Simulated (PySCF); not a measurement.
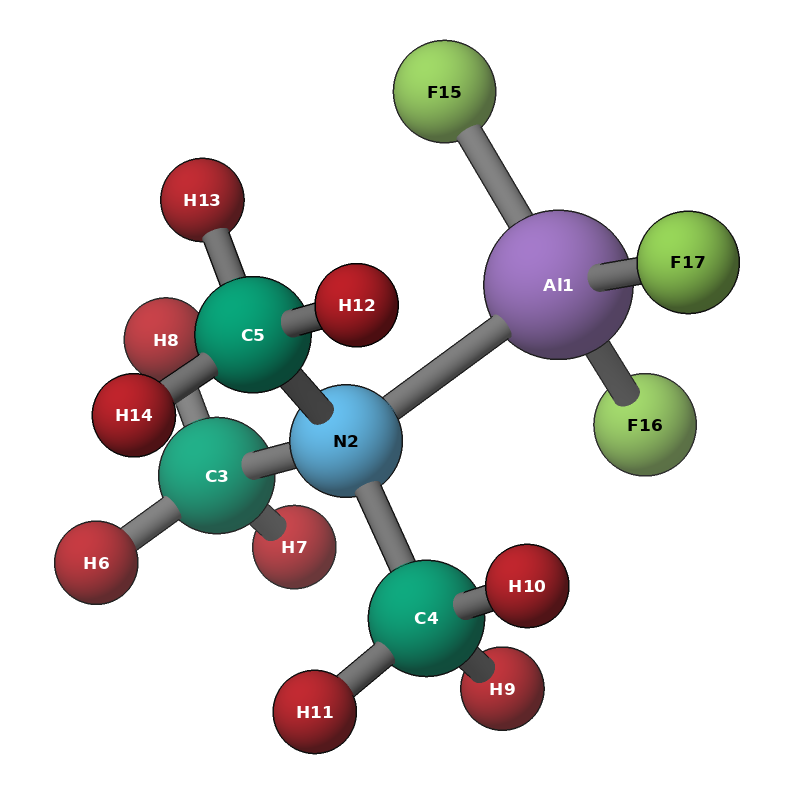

The geometry was computed by an optimisation with PBE0-D3(BJ)/def2-SVP. No frequency run is at hand to confirm it as a minimum. Properties computed with delta-SCF UKS SCAN, pcX-2 on the ionised atom (unc-x2c-TZVPall on a metal), pcseg-1 elsewhere, spin-free X2C (PySCF 2.14.0).

Give the core-electron binding energies (to vacuum; p and d levels without spin–orbit splitting) of Al1 1s, Al1 2p, N2 1s, C3 1s, F15 1s.

| atom | level | binding energy (eV) |
| --- | --- | --- |
| Al1 | 1s | 1567.7 |
| Al1 | 2p | 81.0 |
| N2 | 1s | 407.1 |
| C3 | 1s | 292.6 |
| F15 | 1s | 691.2 |

Run time: the PySCF run behind this (17 atoms in its input) needed 95 s of wall time on one thread of Intel Xeon at 2.7 GHz, with a peak memory of 0.79 GiB. The host was shared, so the time is rough.
